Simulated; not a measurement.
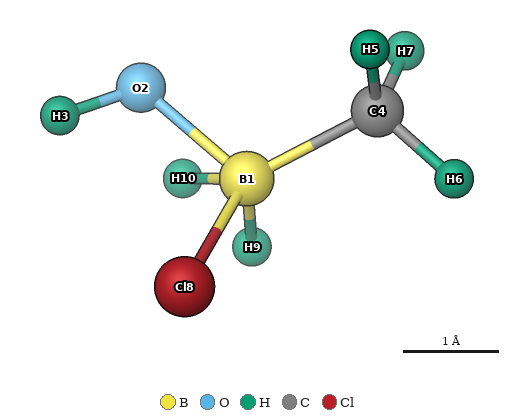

The structure as given in the input (ball-and-stick view, seen at a tilt; atoms are numbered from 1 in the order of the input). Bond lengths as drawn: B–C 1.57 Å, B–Cl 1.82 Å, B–H 1.36 to 1.41 Å, B–O 1.56 Å, C–H 1.09 to 1.10 Å and H–O 0.97 Å.

Molecular dynamics, with input and output: CH6BClO (part 1 of 3)

CH6BClO, computed with RKS PBE0-D4/6-31G*.

It belongs to a series of runs on one base structure; here: dynamics from the highest image of the converged band. Figures and captions count atoms from 1; the log counts them from 0 in places.

Output:
```
Engine: dft, x86_64-unknown-linux-gnu
Functional definition: PBE0
  parameter a = 0.25
  parameter kappa = 0.804
  parameter beta = 0.06672455060314922
  exchange = (1 - a)*pbe_x(kappa = kappa, mu = beta*pi^2/3) + a*exact_x
  correlation = pbe_c(beta = beta)
861 factors; integrals over basis functions are off by at most 5.9e-4 eV
mean field evaluation 1: about -16366.6726 eV, gradient 5.0e1 eV
mean field evaluation 2: about -16363.3311 eV, gradient 6.5e1 eV
mean field evaluation 4: about -16371.7338 eV, gradient 1.6e0 eV
mean field evaluation 8: about -16371.7503 eV, gradient 1.2e-1 eV
mean field evaluation 16: about -16371.7503 eV, gradient 5.6e-6 eV
mean field -16371.75030614 eV, -601.6507265799 hartree, gradient 5.6e-6 eV, S^2 0.000000; 0 other end points of the search recorded, 0 dependent functions left out
the calculation of the forces begins
reference -16371.75032318 eV, -601.6507272060 hartree; 21, 21 occupied and 55, 55 virtual orbitals, 861 factors
md step     0: t =     0.00 fs  T =   300.0 K  F+E_penalty+E_count = -16371.89419562 eV  E_kin = 0.310224 eV  conserved = -16371.58397162 eV  (26 SCF iters)
these checks for a lower state are left out or cut short: starts, cluster_reference, orbital_swaps, neighbouring_geometries, increment
861 factors; integrals over basis functions are off by at most 5.9e-4 eV
mean field -16371.74324246 eV, -601.6504669944 hartree, gradient 7.2e-6 eV, S^2 0.000000; 0 other end points of the search recorded, 0 dependent functions left out
the calculation of the forces begins
reference -16371.74325946 eV, -601.6504676191 hartree; 21, 21 occupied and 55, 55 virtual orbitals, 861 factors
md step     1: t =     0.50 fs  T =   293.0 K  F+E_penalty+E_count = -16371.88688299 eV  E_kin = 0.302984 eV  conserved = -16371.58389876 eV  (28 SCF iters, 3 dispersion substeps)
[... from here on the SCF iterations and repeated set-up lines of each step are left out, up to the last step ...]
md step     2: t =     1.00 fs  T =   273.2 K  F+E_penalty+E_count = -16371.86612871 eV  E_kin = 0.282499 eV  conserved = -16371.58363003 eV  (28 SCF iters, 3 dispersion substeps)
md step     3: t =     1.50 fs  T =   244.7 K  F+E_penalty+E_count = -16371.83622280 eV  E_kin = 0.252993 eV  conserved = -16371.58323003 eV  (29 SCF iters, 3 dispersion substeps)
md step     4: t =     2.00 fs  T =   213.4 K  F+E_penalty+E_count = -16371.80348382 eV  E_kin = 0.220676 eV  conserved = -16371.58280800 eV  (29 SCF iters, 3 dispersion substeps)
md step     5: t =     2.50 fs  T =   185.7 K  F+E_penalty+E_count = -16371.77454665 eV  E_kin = 0.192065 eV  conserved = -16371.58248160 eV  (24 SCF iters, 3 dispersion substeps)
md step     6: t =     3.00 fs  T =   166.5 K  F+E_penalty+E_count = -16371.75455081 eV  E_kin = 0.172222 eV  conserved = -16371.58232881 eV  (24 SCF iters, 3 dispersion substeps)
md step     7: t =     3.50 fs  T =   158.2 K  F+E_penalty+E_count = -16371.74593356 eV  E_kin = 0.163574 eV  conserved = -16371.58235949 eV  (29 SCF iters, 3 dispersion substeps)
md step     8: t =     4.00 fs  T =   160.3 K  F+E_penalty+E_count = -16371.74826417 eV  E_kin = 0.165744 eV  conserved = -16371.58251981 eV  (29 SCF iters, 3 dispersion substeps)
md step     9: t =     4.50 fs  T =   170.5 K  F+E_penalty+E_count = -16371.75905551 eV  E_kin = 0.176332 eV  conserved = -16371.58272388 eV  (29 SCF iters, 3 dispersion substeps)
md step    10: t =     5.00 fs  T =   185.9 K  F+E_penalty+E_count = -16371.77508494 eV  E_kin = 0.192194 eV  conserved = -16371.58289085 eV  (28 SCF iters, 3 dispersion substeps)
md step    11: t =     5.50 fs  T =   203.8 K  F+E_penalty+E_count = -16371.79366928 eV  E_kin = 0.210701 eV  conserved = -16371.58296809 eV  (29 SCF iters, 3 dispersion substeps)
md step    12: t =     6.00 fs  T =   223.0 K  F+E_penalty+E_count = -16371.81351171 eV  E_kin = 0.230570 eV  conserved = -16371.58294218 eV  (29 SCF iters, 3 dispersion substeps)
md step    13: t =     6.50 fs  T =   243.8 K  F+E_penalty+E_count = -16371.83494760 eV  E_kin = 0.252108 eV  conserved = -16371.58283960 eV  (29 SCF iters, 3 dispersion substeps)
md step    14: t =     7.00 fs  T =   267.7 K  F+E_penalty+E_count = -16371.85957896 eV  E_kin = 0.276858 eV  conserved = -16371.58272070 eV  (29 SCF iters, 3 dispersion substeps)
md step    15: t =     7.50 fs  T =   296.6 K  F+E_penalty+E_count = -16371.88940296 eV  E_kin = 0.306738 eV  conserved = -16371.58266511 eV  (29 SCF iters, 3 dispersion substeps)
md step    16: t =     8.00 fs  T =   331.6 K  F+E_penalty+E_count = -16371.92566236 eV  E_kin = 0.342915 eV  conserved = -16371.58274722 eV  (29 SCF iters, 3 dispersion substeps)
md step    17: t =     8.50 fs  T =   372.1 K  F+E_penalty+E_count = -16371.96774190 eV  E_kin = 0.384743 eV  conserved = -16371.58299895 eV  (29 SCF iters, 3 dispersion substeps)
md step    18: t =     9.00 fs  T =   415.1 K  F+E_penalty+E_count = -16372.01261913 eV  E_kin = 0.429259 eV  conserved = -16371.58336059 eV  (26 SCF iters, 3 dispersion substeps)
md step    19: t =     9.50 fs  T =   456.7 K  F+E_penalty+E_count = -16372.05592907 eV  E_kin = 0.472275 eV  conserved = -16371.58365360 eV  (29 SCF iters, 3 dispersion substeps)
md step    20: t =    10.00 fs  T =   494.3 K  F+E_penalty+E_count = -16372.09482577 eV  E_kin = 0.511182 eV  conserved = -16371.58364415 eV  (28 SCF iters, 3 dispersion substeps)
md step    21: t =    10.50 fs  T =   529.7 K  F+E_penalty+E_count = -16372.13100002 eV  E_kin = 0.547778 eV  conserved = -16371.58322207 eV  (28 SCF iters, 3 dispersion substeps)
md step    22: t =    11.00 fs  T =   569.6 K  F+E_penalty+E_count = -16372.17164607 eV  E_kin = 0.589016 eV  conserved = -16371.58262978 eV  (27 SCF iters, 3 dispersion substeps)
md step    23: t =    11.50 fs  T =   622.0 K  F+E_penalty+E_count = -16372.22562672 eV  E_kin = 0.643215 eV  conserved = -16371.58241199 eV  (29 SCF iters, 3 dispersion substeps)
md step    24: t =    12.00 fs  T =   689.5 K  F+E_penalty+E_count = -16372.29587334 eV  E_kin = 0.712952 eV  conserved = -16371.58292160 eV  (29 SCF iters, 3 dispersion substeps)
md step    25: t =    12.50 fs  T =   764.8 K  F+E_penalty+E_count = -16372.37479536 eV  E_kin = 0.790879 eV  conserved = -16371.58391669 eV  (29 SCF iters, 3 dispersion substeps)
md step    26: t =    13.00 fs  T =   834.7 K  F+E_penalty+E_count = -16372.44792288 eV  E_kin = 0.863111 eV  conserved = -16371.58481162 eV  (29 SCF iters, 3 dispersion substeps)
md step    27: t =    13.50 fs  T =   886.9 K  F+E_penalty+E_count = -16372.50231610 eV  E_kin = 0.917093 eV  conserved = -16371.58522334 eV  (29 SCF iters, 3 dispersion substeps)
md step    28: t =    14.00 fs  T =   915.9 K  F+E_penalty+E_count = -16372.53227942 eV  E_kin = 0.947130 eV  conserved = -16371.58514974 eV  (29 SCF iters, 3 dispersion substeps)
md step    29: t =    14.50 fs  T =   923.4 K  F+E_penalty+E_count = -16372.53965516 eV  E_kin = 0.954880 eV  conserved = -16371.58477472 eV  (29 SCF iters, 3 dispersion substeps)
md step    30: t =    15.00 fs  T =   915.7 K  F+E_penalty+E_count = -16372.53120502 eV  E_kin = 0.946948 eV  conserved = -16371.58425693 eV  (28 SCF iters, 3 dispersion substeps)
md step    31: t =    15.50 fs  T =   901.7 K  F+E_penalty+E_count = -16372.51608158 eV  E_kin = 0.932399 eV  conserved = -16371.58368278 eV  (27 SCF iters, 3 dispersion substeps)
md step    32: t =    16.00 fs  T =   890.7 K  F+E_penalty+E_count = -16372.50421701 eV  E_kin = 0.921088 eV  conserved = -16371.58312915 eV  (28 SCF iters, 3 dispersion substeps)
md step    33: t =    16.50 fs  T =   891.8 K  F+E_penalty+E_count = -16372.50487685 eV  E_kin = 0.922158 eV  conserved = -16371.58271898 eV  (28 SCF iters, 3 dispersion substeps)
md step    34: t =    17.00 fs  T =   911.0 K  F+E_penalty+E_count = -16372.52462266 eV  E_kin = 0.942008 eV  conserved = -16371.58261417 eV  (28 SCF iters, 3 dispersion substeps)
md step    35: t =    17.50 fs  T =   949.5 K  F+E_penalty+E_count = -16372.56482514 eV  E_kin = 0.981887 eV  conserved = -16371.58293769 eV  (28 SCF iters, 3 dispersion substeps)
md step    36: t =    18.00 fs  T =  1002.1 K  F+E_penalty+E_count = -16372.61988453 eV  E_kin = 1.036218 eV  conserved = -16371.58366612 eV  (28 SCF iters, 3 dispersion substeps)
md step    37: t =    18.50 fs  T =  1057.1 K  F+E_penalty+E_count = -16372.67771961 eV  E_kin = 1.093157 eV  conserved = -16371.58456308 eV  (26 SCF iters, 3 dispersion substeps)
md step    38: t =    19.00 fs  T =  1100.7 K  F+E_penalty+E_count = -16372.72347021 eV  E_kin = 1.138255 eV  conserved = -16371.58521520 eV  (28 SCF iters, 3 dispersion substeps)
md step    39: t =    19.50 fs  T =  1122.3 K  F+E_penalty+E_count = -16372.74576777 eV  E_kin = 1.160541 eV  conserved = -16371.58522643 eV  (28 SCF iters, 3 dispersion substeps)
md step    40: t =    20.00 fs  T =  1119.9 K  F+E_penalty+E_count = -16372.74257952 eV  E_kin = 1.158026 eV  conserved = -16371.58455360 eV  (28 SCF iters, 3 dispersion substeps)
md step    41: t =    20.50 fs  T =  1100.6 K  F+E_penalty+E_count = -16372.72183088 eV  E_kin = 1.138124 eV  conserved = -16371.58370715 eV  (28 SCF iters, 3 dispersion substeps)
md step    42: t =    21.00 fs  T =  1074.3 K  F+E_penalty+E_count = -16372.69432917 eV  E_kin = 1.110939 eV  conserved = -16371.58338997 eV  (28 SCF iters, 3 dispersion substeps)
md step    43: t =    21.50 fs  T =  1044.8 K  F+E_penalty+E_count = -16372.66420126 eV  E_kin = 1.080431 eV  conserved = -16371.58376998 eV  (28 SCF iters, 3 dispersion substeps)
md step    44: t =    22.00 fs  T =  1007.9 K  F+E_penalty+E_count = -16372.62658227 eV  E_kin = 1.042272 eV  conserved = -16371.58431024 eV  (28 SCF iters, 3 dispersion substeps)
md step    45: t =    22.50 fs  T =   957.8 K  F+E_penalty+E_count = -16372.57480309 eV  E_kin = 0.990402 eV  conserved = -16371.58440077 eV  (28 SCF iters, 3 dispersion substeps)
md step    46: t =    23.00 fs  T =   894.4 K  F+E_penalty+E_count = -16372.50878016 eV  E_kin = 0.924870 eV  conserved = -16371.58390998 eV  (28 SCF iters, 3 dispersion substeps)
md step    47: t =    23.50 fs  T =   825.7 K  F+E_penalty+E_count = -16372.43692490 eV  E_kin = 0.853792 eV  conserved = -16371.58313266 eV  (25 SCF iters, 3 dispersion substeps)
md step    48: t =    24.00 fs  T =   763.4 K  F+E_penalty+E_count = -16372.37188994 eV  E_kin = 0.789437 eV  conserved = -16371.58245304 eV  (25 SCF iters, 3 dispersion substeps)
md step    49: t =    24.50 fs  T =   718.2 K  F+E_penalty+E_count = -16372.32478401 eV  E_kin = 0.742668 eV  conserved = -16371.58211599 eV  (25 SCF iters, 3 dispersion substeps)
md step    50: t =    25.00 fs  T =   695.4 K  F+E_penalty+E_count = -16372.30130670 eV  E_kin = 0.719120 eV  conserved = -16371.58218690 eV  (25 SCF iters, 3 dispersion substeps)
md step    51: t =    25.50 fs  T =   694.3 K  F+E_penalty+E_count = -16372.30058594 eV  E_kin = 0.717972 eV  conserved = -16371.58261351 eV  (25 SCF iters, 3 dispersion substeps)
md step    52: t =    26.00 fs  T =   708.5 K  F+E_penalty+E_count = -16372.31591780 eV  E_kin = 0.732623 eV  conserved = -16371.58329469 eV  (25 SCF iters, 3 dispersion substeps)
md step    53: t =    26.50 fs  T =   727.5 K  F+E_penalty+E_count = -16372.33640826 eV  E_kin = 0.752303 eV  conserved = -16371.58410509 eV  (25 SCF iters, 3 dispersion substeps)
md step    54: t =    27.00 fs  T =   739.1 K  F+E_penalty+E_count = -16372.34913209 eV  E_kin = 0.764268 eV  conserved = -16371.58486418 eV  (25 SCF iters, 3 dispersion substeps)
md step    55: t =    27.50 fs  T =   732.0 K  F+E_penalty+E_count = -16372.34218979 eV  E_kin = 0.756898 eV  conserved = -16371.58529220 eV  (25 SCF iters, 3 dispersion substeps)
md step    56: t =    28.00 fs  T =   700.3 K  F+E_penalty+E_count = -16372.30918089 eV  E_kin = 0.724140 eV  conserved = -16371.58504112 eV  (25 SCF iters, 3 dispersion substeps)
md step    57: t =    28.50 fs  T =   648.3 K  F+E_penalty+E_count = -16372.25434729 eV  E_kin = 0.670420 eV  conserved = -16371.58392754 eV  (26 SCF iters, 3 dispersion substeps)
md step    58: t =    29.00 fs  T =   592.3 K  F+E_penalty+E_count = -16372.19481200 eV  E_kin = 0.612504 eV  conserved = -16371.58230821 eV  (24 SCF iters, 3 dispersion substeps)
md step    59: t =    29.50 fs  T =   554.7 K  F+E_penalty+E_count = -16372.15476309 eV  E_kin = 0.573625 eV  conserved = -16371.58113827 eV  (25 SCF iters, 3 dispersion substeps)
md step    60: t =    30.00 fs  T =   551.4 K  F+E_penalty+E_count = -16372.15144196 eV  E_kin = 0.570175 eV  conserved = -16371.58126658 eV  (24 SCF iters, 3 dispersion substeps)
md step    61: t =    30.50 fs  T =   580.7 K  F+E_penalty+E_count = -16372.18309113 eV  E_kin = 0.600512 eV  conserved = -16371.58257892 eV  (25 SCF iters, 3 dispersion substeps)
md step    62: t =    31.00 fs  T =   625.1 K  F+E_penalty+E_count = -16372.23049479 eV  E_kin = 0.646355 eV  conserved = -16371.58413938 eV  (25 SCF iters, 3 dispersion substeps)
md step    63: t =    31.50 fs  T =   662.6 K  F+E_penalty+E_count = -16372.27028991 eV  E_kin = 0.685187 eV  conserved = -16371.58510291 eV  (25 SCF iters, 3 dispersion substeps)
md step    64: t =    32.00 fs  T =   679.2 K  F+E_penalty+E_count = -16372.28757111 eV  E_kin = 0.702340 eV  conserved = -16371.58523062 eV  (25 SCF iters, 3 dispersion substeps)
md step    65: t =    32.50 fs  T =   672.4 K  F+E_penalty+E_count = -16372.28002748 eV  E_kin = 0.695296 eV  conserved = -16371.58473158 eV  (25 SCF iters, 3 dispersion substeps)
md step    66: t =    33.00 fs  T =   649.1 K  F+E_penalty+E_count = -16372.25520224 eV  E_kin = 0.671263 eV  conserved = -16371.58393949 eV  (25 SCF iters, 3 dispersion substeps)
md step    67: t =    33.50 fs  T =   621.1 K  F+E_penalty+E_count = -16372.22545599 eV  E_kin = 0.642314 eV  conserved = -16371.58314188 eV  (25 SCF iters, 3 dispersion substeps)
md step    68: t =    34.00 fs  T =   600.4 K  F+E_penalty+E_count = -16372.20336572 eV  E_kin = 0.620815 eV  conserved = -16371.58255102 eV  (25 SCF iters, 3 dispersion substeps)
md step    69: t =    34.50 fs  T =   595.6 K  F+E_penalty+E_count = -16372.19823763 eV  E_kin = 0.615925 eV  conserved = -16371.58231258 eV  (25 SCF iters, 3 dispersion substeps)
md step    70: t =    35.00 fs  T =   610.4 K  F+E_penalty+E_count = -16372.21373985 eV  E_kin = 0.631246 eV  conserved = -16371.58249406 eV  (25 SCF iters, 3 dispersion substeps)
md step    71: t =    35.50 fs  T =   641.9 K  F+E_penalty+E_count = -16372.24685692 eV  E_kin = 0.663803 eV  conserved = -16371.58305362 eV  (25 SCF iters, 3 dispersion substeps)
md step    72: t =    36.00 fs  T =   681.6 K  F+E_penalty+E_count = -16372.28864130 eV  E_kin = 0.704834 eV  conserved = -16371.58380721 eV  (25 SCF iters, 3 dispersion substeps)
md step    73: t =    36.50 fs  T =   718.3 K  F+E_penalty+E_count = -16372.32720919 eV  E_kin = 0.742782 eV  conserved = -16371.58442762 eV  (25 SCF iters, 3 dispersion substeps)
md step    74: t =    37.00 fs  T =   743.0 K  F+E_penalty+E_count = -16372.35284184 eV  E_kin = 0.768299 eV  conserved = -16371.58454302 eV  (25 SCF iters, 3 dispersion substeps)
md step    75: t =    37.50 fs  T =   753.8 K  F+E_penalty+E_count = -16372.36349503 eV  E_kin = 0.779496 eV  conserved = -16371.58399859 eV  (25 SCF iters, 3 dispersion substeps)
md step    76: t =    38.00 fs  T =   757.8 K  F+E_penalty+E_count = -16372.36678368 eV  E_kin = 0.783632 eV  conserved = -16371.58315143 eV  (25 SCF iters, 3 dispersion substeps)
md step    77: t =    38.50 fs  T =   765.7 K  F+E_penalty+E_count = -16372.37453402 eV  E_kin = 0.791774 eV  conserved = -16371.58275957 eV  (25 SCF iters, 3 dispersion substeps)
md step    78: t =    39.00 fs  T =   782.1 K  F+E_penalty+E_count = -16372.39203085 eV  E_kin = 0.808752 eV  conserved = -16371.58327864 eV  (26 SCF iters, 3 dispersion substeps)
md step    79: t =    39.50 fs  T =   800.2 K  F+E_penalty+E_count = -16372.41178820 eV  E_kin = 0.827453 eV  conserved = -16371.58433505 eV  (25 SCF iters, 3 dispersion substeps)
md step    80: t =    40.00 fs  T =   806.2 K  F+E_penalty+E_count = -16372.41884933 eV  E_kin = 0.833726 eV  conserved = -16371.58512357 eV  (25 SCF iters, 3 dispersion substeps)
md step    81: t =    40.50 fs  T =   790.2 K  F+E_penalty+E_count = -16372.40224557 eV  E_kin = 0.817083 eV  conserved = -16371.58516301 eV  (28 SCF iters, 3 dispersion substeps)
md step    82: t =    41.00 fs  T =   752.0 K  F+E_penalty+E_count = -16372.36215162 eV  E_kin = 0.777625 eV  conserved = -16371.58452696 eV  (28 SCF iters, 3 dispersion substeps)
md step    83: t =    41.50 fs  T =   701.5 K  F+E_penalty+E_count = -16372.30901271 eV  E_kin = 0.725417 eV  conserved = -16371.58359605 eV  (28 SCF iters, 3 dispersion substeps)
md step    84: t =    42.00 fs  T =   652.8 K  F+E_penalty+E_count = -16372.25785124 eV  E_kin = 0.675076 eV  conserved = -16371.58277478 eV  (26 SCF iters, 3 dispersion substeps)
md step    85: t =    42.50 fs  T =   618.6 K  F+E_penalty+E_count = -16372.22199743 eV  E_kin = 0.639662 eV  conserved = -16371.58233515 eV  (26 SCF iters, 3 dispersion substeps)
md step    86: t =    43.00 fs  T =   605.8 K  F+E_penalty+E_count = -16372.20877442 eV  E_kin = 0.626416 eV  conserved = -16371.58235812 eV  (26 SCF iters, 3 dispersion substeps)
md step    87: t =    43.50 fs  T =   614.4 K  F+E_penalty+E_count = -16372.21811188 eV  E_kin = 0.635358 eV  conserved = -16371.58275412 eV  (29 SCF iters, 3 dispersion substeps)
md step    88: t =    44.00 fs  T =   638.7 K  F+E_penalty+E_count = -16372.24378933 eV  E_kin = 0.660435 eV  conserved = -16371.58335387 eV  (29 SCF iters, 3 dispersion substeps)
md step    89: t =    44.50 fs  T =   669.2 K  F+E_penalty+E_count = -16372.27599020 eV  E_kin = 0.691990 eV  conserved = -16371.58400047 eV  (29 SCF iters, 3 dispersion substeps)
md step    90: t =    45.00 fs  T =   695.6 K  F+E_penalty+E_count = -16372.30384913 eV  E_kin = 0.719290 eV  conserved = -16371.58455880 eV  (29 SCF iters, 3 dispersion substeps)
md step    91: t =    45.50 fs  T =   708.8 K  F+E_penalty+E_count = -16372.31779600 eV  E_kin = 0.732938 eV  conserved = -16371.58485753 eV  (29 SCF iters, 3 dispersion substeps)
md step    92: t =    46.00 fs  T =   703.7 K  F+E_penalty+E_count = -16372.31238345 eV  E_kin = 0.727695 eV  conserved = -16371.58468848 eV  (29 SCF iters, 3 dispersion substeps)
md step    93: t =    46.50 fs  T =   682.2 K  F+E_penalty+E_count = -16372.28938934 eV  E_kin = 0.705406 eV  conserved = -16371.58398364 eV  (29 SCF iters, 3 dispersion substeps)
md step    94: t =    47.00 fs  T =   653.3 K  F+E_penalty+E_count = -16372.25858419 eV  E_kin = 0.675527 eV  conserved = -16371.58305725 eV  (29 SCF iters, 3 dispersion substeps)
md step    95: t =    47.50 fs  T =   629.1 K  F+E_penalty+E_count = -16372.23302670 eV  E_kin = 0.650516 eV  conserved = -16371.58251023 eV  (29 SCF iters, 3 dispersion substeps)
md step    96: t =    48.00 fs  T =   616.9 K  F+E_penalty+E_count = -16372.22058376 eV  E_kin = 0.637909 eV  conserved = -16371.58267483 eV  (29 SCF iters, 3 dispersion substeps)
md step    97: t =    48.50 fs  T =   615.1 K  F+E_penalty+E_count = -16372.21929381 eV  E_kin = 0.636040 eV  conserved = -16371.58325430 eV  (26 SCF iters, 3 dispersion substeps)
md step    98: t =    49.00 fs  T =   616.7 K  F+E_penalty+E_count = -16372.22135575 eV  E_kin = 0.637666 eV  conserved = -16371.58368937 eV  (29 SCF iters, 3 dispersion substeps)
md step    99: t =    49.50 fs  T =   616.2 K  F+E_penalty+E_count = -16372.22088976 eV  E_kin = 0.637162 eV  conserved = -16371.58372739 eV  (29 SCF iters, 3 dispersion substeps)
md step   100: t =    50.00 fs  T =   613.3 K  F+E_penalty+E_count = -16372.21766789 eV  E_kin = 0.634151 eV  conserved = -16371.58351658 eV  (29 SCF iters, 3 dispersion substeps)
md step   101: t =    50.50 fs  T =   611.0 K  F+E_penalty+E_count = -16372.21517231 eV  E_kin = 0.631847 eV  conserved = -16371.58332528 eV  (29 SCF iters, 3 dispersion substeps)
md step   102: t =    51.00 fs  T =   612.5 K  F+E_penalty+E_count = -16372.21671197 eV  E_kin = 0.633406 eV  conserved = -16371.58330558 eV  (29 SCF iters, 3 dispersion substeps)
md step   103: t =    51.50 fs  T =   618.5 K  F+E_penalty+E_count = -16372.22306701 eV  E_kin = 0.639613 eV  conserved = -16371.58345448 eV  (29 SCF iters, 3 dispersion substeps)
md step   104: t =    52.00 fs  T =   627.3 K  F+E_penalty+E_count = -16372.23241194 eV  E_kin = 0.648727 eV  conserved = -16371.58368482 eV  (29 SCF iters, 3 dispersion substeps)
md step   105: t =    52.50 fs  T =   636.0 K  F+E_penalty+E_count = -16372.24157061 eV  E_kin = 0.657671 eV  conserved = -16371.58389932 eV  (29 SCF iters, 3 dispersion substeps)
md step   106: t =    53.00 fs  T =   641.6 K  F+E_penalty+E_count = -16372.24747351 eV  E_kin = 0.663437 eV  conserved = -16371.58403686 eV  (29 SCF iters, 3 dispersion substeps)
md step   107: t =    53.50 fs  T =   642.1 K  F+E_penalty+E_count = -16372.24811230 eV  E_kin = 0.664028 eV  conserved = -16371.58408434 eV  (29 SCF iters, 3 dispersion substeps)
md step   108: t =    54.00 fs  T =   637.1 K  F+E_penalty+E_count = -16372.24281404 eV  E_kin = 0.658764 eV  conserved = -16371.58404979 eV  (29 SCF iters, 3 dispersion substeps)
```

Timing: the PBE0-D4/6-31G* dynamics run behind this (10 atoms in its input) took 5.9 min on one thread of Intel Xeon 6975P-C (Granite Rapids), with a peak memory of 0.17 GiB. Launch command: `dft run input.yaml --threads 1 --pin off --max-ram 2048MiB --backend cpu --events-out ev --progress --plain --runs-dir out`. The host was shared with other jobs. The program was a development build.
